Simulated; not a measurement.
**ClH2In: single point from an input written key by key**

A script is to give a single point from an input written key by key; the system is ClH2In.

Program: the Python package of the program. Level of theory: PBE0/def2-TZVP. These are calculated values, not measurements.

## 1. Starting point

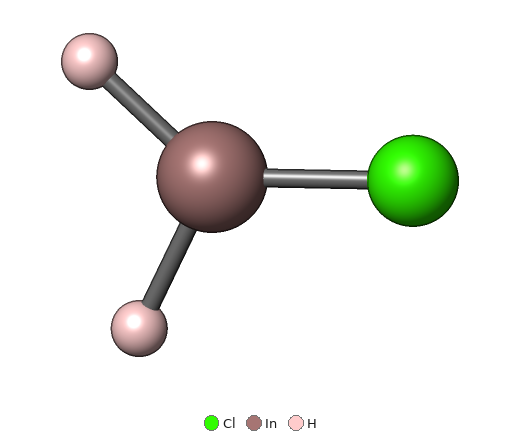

The starting structure, viewed from a chosen angle; chlorine green, indium brown, hydrogen pink.

The script holds or builds the structure itself.

## 2. The script

deck_clh2in.py

```python
"""ClH2In through the session interface."""

import dft as az
import numpy as np

deck = {
    "crystal": {
        "periodic": [False, False, False],
        "atoms": [
            {"symbol": "Cl", "position_ang": [-1.8258, 0.5821, -1.0133]},
            {"symbol": "In", "position_ang": [0.0419, 0.0963, 0.0045]},
            {"symbol": "H", "position_ang": [0.5685, -1.7068, 0.0436]},
            {"symbol": "H", "position_ang": [1.271, 0.9681, 0.9449]},
        ],
    },
    "basis": {"gaussian": {"orbitals": "def2-TZVP"}},
    "hamiltonian": {"xc": "pbe0"},
    "output": {"forces": True},
}
session = az.Session.from_dict(deck)
report = session.plan(threads=1).execute().report

print("reference energy %16.6f eV" % report["reference_energy_ev"])
print("total energy     %16.6f eV" % report["free_energy_ev"])
print("occupied orbitals outside the frozen core (up, down):", report["n_occupied"], " frozen:", report["n_frozen"], " virtual:", report["n_virtual"])
symbols = ["Cl", "In", "H", "H"]

forces = np.array(report["forces_ev_ang"])
print("largest force", round(float(np.linalg.norm(forces, axis=1).max()), 4), "eV/A, rms", round(float(np.sqrt((forces ** 2).mean())), 4))
charges = report["charge_distribution"]
print("dipole moment", round(4.803205 * float(np.linalg.norm(charges["dipole_moment_e_ang"])), 3), "D")
print("Mulliken:", [(s, round(q, 3)) for s, q in zip(symbols, charges["mulliken_charges_e"])])
```

## 3. Running it

Run with:

```console
$ python deck_clh2in.py
```

What it wrote:

```text
reference energy    -17725.623197 eV
total energy        -17725.623197 eV
occupied orbitals outside the frozen core (up, down): [20, 20]  frozen: 0  virtual: [79, 79]
largest force 4.1852 eV/A, rms 1.4573
dipole moment 1.023 D
Mulliken: [('Cl', -0.336), ('In', 0.523), ('H', -0.113), ('H', -0.074)]
```

Run time: 2.7 s. Hardware: 1 thread of Arm Neoverse V1, shared host; peak memory 0.22 GiB.

## 4. The run's own record

The report of the run holds:

```csv
item,value
SCF cycles in all,16
orbitals,99
total energy (eV),-17725.62320
```

## 5. Again, from the shell

The engine's input of that run, saved to a file, gives the whole log.

input.yaml

```yaml
crystal:
  periodic: [false, false, false]
  atoms:
    - { symbol: Cl, position_ang: [-1.8258, 0.5821, -1.0133] }
    - { symbol: In, position_ang: [0.0419, 0.0963, 0.0045] }
    - { symbol: H, position_ang: [0.5685, -1.7068, 0.0436] }
    - { symbol: H, position_ang: [1.271, 0.9681, 0.9449] }
basis:
  gaussian: { orbitals: def2-TZVP }
hamiltonian:
  xc: pbe0
output:
  forces: true
```

Run with:

```console
$ dft run input.yaml --threads 1 --pin off --max-ram 4096MiB --backend cpu --events-out ev --progress --plain --runs-dir out
```

What it wrote:

```text
Warning: RAYON_NUM_THREADS=1 ignored (pool sized by the plan → 1); use --threads N
Engine: dft, aarch64-unknown-linux-gnu
Functional definition: PBE0
  parameter a = 0.25
  parameter kappa = 0.804
  parameter beta = 0.06672455060314922
  exchange = (1 - a)*pbe_x(kappa = kappa, mu = beta*pi^2/3) + a*exact_x
  correlation = pbe_c(beta = beta)
837 factors; their error is unknown
mean field evaluation 1: about -17724.6379 eV, gradient 1.9e1 eV
mean field evaluation 2: about -17724.7580 eV, gradient 2.0e1 eV
mean field evaluation 4: about -17725.5413 eV, gradient 5.0e-1 eV
mean field evaluation 8: about -17725.6231 eV, gradient 2.1e-1 eV
mean field evaluation 16: about -17725.6232 eV, gradient 1.9e-5 eV
mean field -17725.62316226 eV, -651.4046363542 hartree, gradient 1.9e-5 eV, S^2 0.000000; 0 other end points of the search recorded, 0 dependent functions left out
the calculation of the forces begins
reference -17725.62319738 eV, -651.4046376450 hartree; 20, 20 occupied and 79, 79 virtual orbitals, 837 factors
Total energy: -17725.62319738 eV, -651.4046376450 hartree
Atom 0 at    -1.825800     0.582100    -1.013300 Å, force    -1.979885     0.714565    -1.074281 eV/Å
Atom 1 at     0.041900     0.096300     0.004500 Å, force     3.238360    -2.004456     1.735319 eV/Å
Atom 2 at     0.568500    -1.706800     0.043600 Å, force    -0.562376     1.146585    -0.205798 eV/Å
Atom 3 at     1.271000     0.968100     0.944900 Å, force    -0.696098     0.143305    -0.455240 eV/Å
Dipole moment:     0.147530     0.127946     0.084771 e Å
```

It took 2.5 s on 1 thread of Arm Neoverse V1, shared host; peak memory 0.16 GiB.

Script and command line differ by 0.000 meV in the energy.

## 6. Results

```
     quantity           value
 total energy  -17725.6232 eV
largest force      4.185 eV/Å
dipole moment          1.02 D
```

**Reading.** Forces reach 4.19 eV/Å, so the atoms aren't at rest. Notes:
- The geometry is a force-field or estimated start, not a minimum of this method, and the basis set is short of its limit.
- def2 sets replace the cores of elements past krypton by effective core potentials.
